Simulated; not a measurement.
# Electronic density of states of amorphous 79HfO₂-21Al₂O₃ (mol %) by PBEsol, PBE, r²SCAN and HSE06

Amorphous 79HfO₂-21Al₂O₃ (mol %). The cell has 82 atoms. It was melted and quenched with a classical force field, with Zr in place of Hf, then relaxed with PBE. The same atoms were then run with PBEsol, PBE, r²SCAN and HSE06, each at the Γ point alone. Each curve has its zero at its own highest filled level.

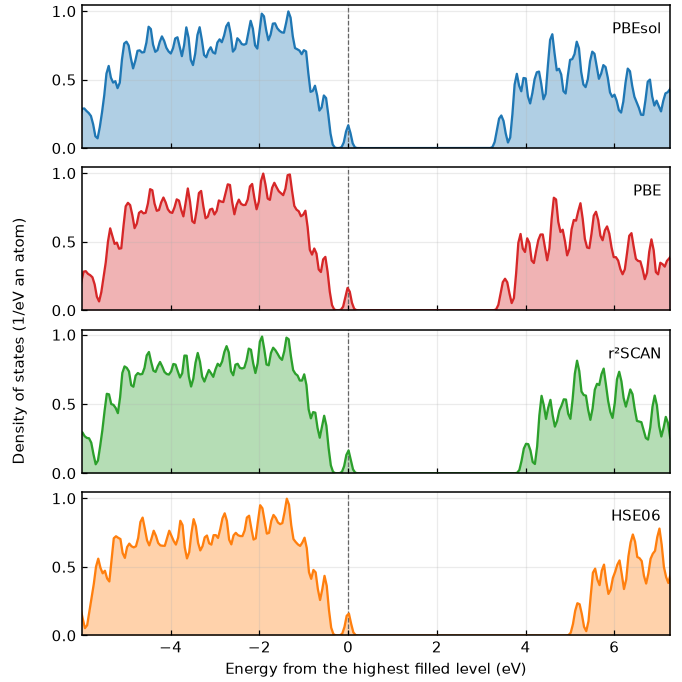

| functional | gap (eV) |
| --- | --- |
| PBEsol | 3.40 |
| PBE | 3.49 |
| r²SCAN | 3.98 |
| HSE06 | 5.14 |

From PBEsol to HSE06 the gap grows by 1.74 eV, from 3.40 to 5.14 eV. Spin–orbit coupling is left out.

Values given without a source come from calculations.

Run times and hardware (SCF and DOS, Hf19Al10O53, 82 atoms, k-mesh 1×1×1), all on 4 threads of Arm Neoverse N1, shared host:

| level | cutoff | wall time |
| --- | --- | --- |
| PBE | 420 eV | 53 s |
| HSE06 | 420 eV | 14 min |
| r2SCAN | 500 eV | 90 s |
| PBEsol | 420 eV | 45 s |
